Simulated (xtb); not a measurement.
**GFN0-xTB run of SnSiH5SF (SMILES [F][SnH2][S][SiH3])**

We compute an optimisation with harmonic vibrations of SnSiH5SF. 

Program for the calculation: xtb 6.7.1.

3 further runs of the same task are left out: 1 that didn't finish, 2 set aside as unsound or not needed.

## (1) The molecule

SnSiH5SF: 9 atoms, total charge 0, spin state singlet. SMILES: `[F][SnH2][S][SiH3]`. The shape is built from the SMILES string. This is one conformer, not always the lowest. The run starts from this shape.

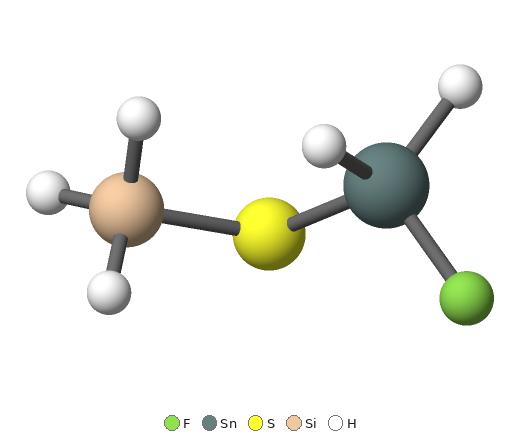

The structure, seen from a chosen angle (fluorine green, tin teal, sulfur yellow, silicon light orange, hydrogen white).

## (2) An optimisation with harmonic vibrations at GFN0-xTB

Input file xtb.inp:

```
$opt
   exact rf
$end
```

Input file mol.xyz:

```xyz
9

F     -2.796904    0.413153   -1.589092
Sn    -1.743438   -0.186077   -0.060227
S      0.310152   -1.248413   -0.801952
Si     1.862936    0.025537   -0.009837
H     -1.393796    1.267894    0.871401
H     -2.672999   -1.235196    0.978876
H      1.367134    0.454251    1.317126
H      3.126224   -0.677596    0.174615
H      1.940692    1.186446   -0.880910
```

Input file job.py:

```python
from pathlib import Path
import subprocess as sp
from rdkit import Chem
from rdkit.Chem import AllChem

smiles = "[F][SnH2][S][SiH3]"
mol = Chem.AddHs(Chem.MolFromSmiles(smiles))
params = AllChem.ETKDGv3()
params.randomSeed = 448
AllChem.EmbedMolecule(mol, params)
AllChem.MMFFOptimizeMolecule(mol)
Path("mol.xyz").write_text(Chem.MolToXYZBlock(mol))

cmd = ["xtb", "mol.xyz", "--input", "xtb.inp", "--gfn0", "--ohess", "vtight"]
with open("xtb.out", "w") as log:
    sp.run(cmd, stdout=log, stderr=sp.DEVNULL)
print(open("xtb.out").read())
```

Run with:

```bash
$ python job.py
```

Output:

```text
* xtb version 6.7.1
[...]
[WARNING] Please study the warnings concerning your input carefully
-1- prog_main_parseArguments: The use of '--gfn0' is discouraged, please use '--gfn 0' next time
########################################################################
[...]
          :  # basis functions                  44          :
[...]
          :  # electrons                        26          :
[...]
 Zeroth order Hamiltonian       ...        0 min,  0.000 sec ( 10.427%)
[...]
   *** GEOMETRY OPTIMIZATION CONVERGED AFTER 68 ITERATIONS ***
[...]
         ::                     SUMMARY                     ::
         :::::::::::::::::::::::::::::::::::::::::::::::::::::
         :: total energy             -14.245353213023 Eh    ::
         :: gradient norm              0.000025382015 Eh/a0 ::
         :: HOMO-LUMO gap              5.223798079445 eV    ::
         ::.................................................::
         :: H0 energy                -14.236028020121 Eh    ::
         :: repulsion energy           0.074708840992 Eh    ::
         :: electrostat energy        -0.081660247870 Eh    ::
         :: -> Gsolv                   0.000000000000 Eh    ::
         ::    -> Gsasa                0.000000000000 Eh    ::
         ::    -> Gshift               0.000000000000 Eh    ::
         :: dispersion energy         -0.002373786025 Eh    ::
         :: short-range corr.          0.000000000000 Eh    ::
         :: add. restraining           0.000000000000 Eh    ::
         :: total charge              -0.000000000000 e     ::
         :::::::::::::::::::::::::::::::::::::::::::::::::::::
[...]
        13        2.0000           -0.4283338             -11.6556 (HOMO)
        14                         -0.2363628              -6.4318 (LUMO)
[...]
     #   Z          covCN         q      C6AA      α(0)
     1   9          0.710    -0.276    12.110     4.010
     2  50          3.546     0.485   311.454    32.259
     3  16          1.765    -0.257   149.410    20.610
     4  14          3.718     0.469   138.352    21.736
     5   1          0.934    -0.070     4.602     3.354
     6   1          0.935    -0.060     4.333     3.255
     7   1          0.920    -0.106     5.791     3.764
     8   1          0.920    -0.092     5.292     3.598
     9   1          0.920    -0.093     5.321     3.608
[...]
     #   Z sym  total        # sym  WBO       # sym  WBO       # sym  WBO
 ---------------------------------------------------------------------------
     1   9      1.024 --     2      0.834
     2  50      3.444 --     3      0.996     1      0.834     6      0.758
                             5      0.749
     3  16      2.335 --     4      1.023     2      0.996     5      0.111
     4  14      3.796 --     3      1.023     9      0.884     8      0.883
                             7      0.883
     5   1      0.993 --     2      0.749     3      0.111
     6   1      0.992 --     2      0.758
     7   1      0.908 --     4      0.883
     8   1      0.902 --     4      0.883
     9   1      0.907 --     4      0.884
 ---------------------------------------------------------------------------
[...]
 projected vibrational frequencies (cm⁻¹)
eigval :       -0.00    -0.00    -0.00    -0.00    -0.00     0.00
eigval :       24.51    45.59    75.89   111.65   306.73   364.66
eigval :      437.56   480.06   482.78   493.44   512.77   546.16
eigval :      675.63   765.07   796.60   822.10  2010.91  2028.21
eigval :     2040.59  2050.95  2089.19
 reduced masses (amu)
    1:      5.75    2:      8.02    3:     20.53    4:     18.63    5:     25.05    6:     14.78
    7:      6.25    8:      1.06    9:      5.97   10:     15.51   11:      1.16   12:      7.36
[...]
         ::                  THERMODYNAMIC                  ::
         :::::::::::::::::::::::::::::::::::::::::::::::::::::
         :: total free energy         -14.241119041804 Eh   ::
         ::.................................................::
         :: total energy              -14.245353213023 Eh   ::
         :: zero point energy           0.039095769819 Eh   ::
         :: G(RRHO) w/o ZPVE           -0.034861598600 Eh   ::
         :: G(RRHO) contrib.            0.004234171219 Eh   ::
         :::::::::::::::::::::::::::::::::::::::::::::::::::::
[...]
          | TOTAL ENERGY              -14.245353213023 Eh   |
          | TOTAL ENTHALPY            -14.196742571238 Eh   |
          | TOTAL FREE ENERGY         -14.241119041804 Eh   |
          | GRADIENT NORM               0.000025382015 Eh/α |
[...]
```

It also wrote vibspectrum:

```text
$vibrational spectrum
#  mode     symmetry     wave number   IR intensity    selection rules
#                         cm**(-1)      (km*mol⁻¹)        IR
     1                      -0.00         0.00000          -
     2                      -0.00         0.00000          -
     3                      -0.00         0.00000          -
     4                      -0.00         0.00000          -
     5                      -0.00         0.00000          -
     6                       0.00         0.00000          -
     7        a             24.51         1.92044         YES
     8        a             45.59         0.12222         YES
     9        a             75.89         0.47278         YES
    10        a            111.65         1.97273         YES
    11        a            306.73         1.32166         YES
    12        a            364.66         0.05998         YES
    13        a            437.56         5.29720         YES
    14        a            480.06         2.85257         YES
    15        a            482.78         2.31853         YES
    16        a            493.44         1.19140         YES
    17        a            512.77         1.75274         YES
    18        a            546.16         4.23049         YES
    19        a            675.63         3.75428         YES
    20        a            765.07         9.97958         YES
    21        a            796.60         4.70382         YES
    22        a            822.10         4.56374         YES
    23        a           2010.91        15.96376         YES
    24        a           2028.21        17.73807         YES
    25        a           2040.59        11.86665         YES
    26        a           2050.95        15.04268         YES
    27        a           2089.19        45.61777         YES
$end
```

It also wrote xtbopt.xyz:

```text
9
 energy: -14.245353213023 gnorm: 0.000025382015 xtb: 6.7.1 (unknown-commit)
F           -2.00893031905635        0.73372877661329       -1.37280153272727
Sn          -1.66956726228607       -0.25312953372801        0.20177136343706
S            0.31798879359290       -1.46006074699238       -0.02762741184535
Si           1.77444617692184        0.05505259873411       -0.06164932401676
H           -1.86341696389562        0.98565554394679        1.29017505387213
H           -3.01685734430839       -1.22071610881258        0.19371909721607
H            1.77306773406403        0.88124541010138        1.14008083771621
H            3.04352627474786       -0.65915140277699       -0.14696085210236
H            1.64974391021443        0.93737446290927       -1.21670723155107
```

Run time: 0.57 s. Hardware: 1 thread of Arm Neoverse V1, shared host.

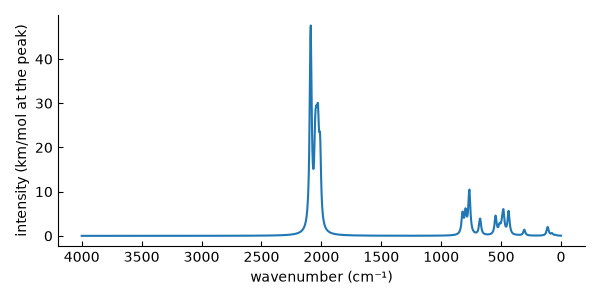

Harmonic infrared spectrum, unscaled, lines broadened by 10 cm⁻¹.

## (3) What came out

At GFN0-xTB:

| quantity | value |
| --- | --- |
| total energy at the end | -14.24535 Eh |
| dipole moment | 3.65 D |
| HOMO energy | -11.66 eV |
| LUMO energy | -6.43 eV |
| HOMO–LUMO gap | 5.22 eV |
| dispersion energy | -6.23 kJ/mol |
| mean polarisability (D4 model) | 96.2 bohr³ |
| lowest harmonic wavenumber | 25 cm⁻¹ |
| highest harmonic wavenumber | 2089 cm⁻¹ |
| zero-point energy | 102.6 kJ/mol |

What this shows: At the final geometry: Bond lengths: F1–Sn2 1.889 Å, Sn2–S3 2.337 Å, S3–Si4 2.102 Å, Sn2–H5 1.660 Å, Sn2–H6 1.659 Å, Si4–H7 1.458 Å, Si4–H8 1.459 Å, Si4–H9 1.459 Å. Some angles: F1–Sn2–S3 109.9°, Sn2–S3–Si4 102.6°, F1–Sn2–H5 97.8°, F1–Sn2–H6 98.9°, S3–Sn2–H5 123.3°, S3–Sn2–H6 112.9°, S3–Si4–H7 113.2°, S3–Si4–H8 104.5°, S3–Si4–H9 112.9°, H5–Sn2–H6 110.1°. All 21 modes are real, though the softest (25 cm⁻¹) is within numerical noise.
